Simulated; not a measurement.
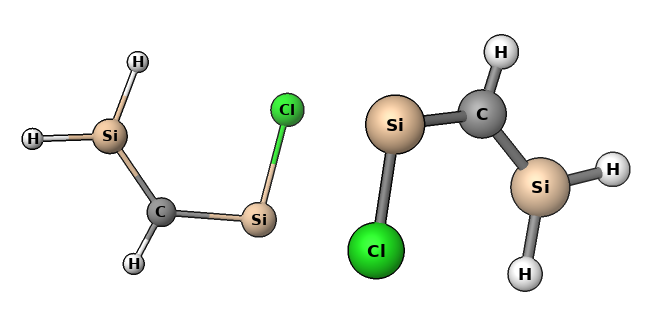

Figure made from data computed with an electronic-structure code.

The same structure drawn twice, from different directions.

> Which formula does it have?

CH₃ClSi₂, 7 atoms: 1 carbon, 3 hydrogen, 1 chlorine and 2 silicon.

> Count the bonded pairs by element.

2 C–Si, 2 Si–H, 1 C–H, 1 Cl–Si. Sticks follow a distance rule.

Timing: the run behind this (7 atoms in its input) needed 45 s of wall time on 2 threads of Arm Neoverse V2. The host was shared, so the time is rough. The program was a development build.
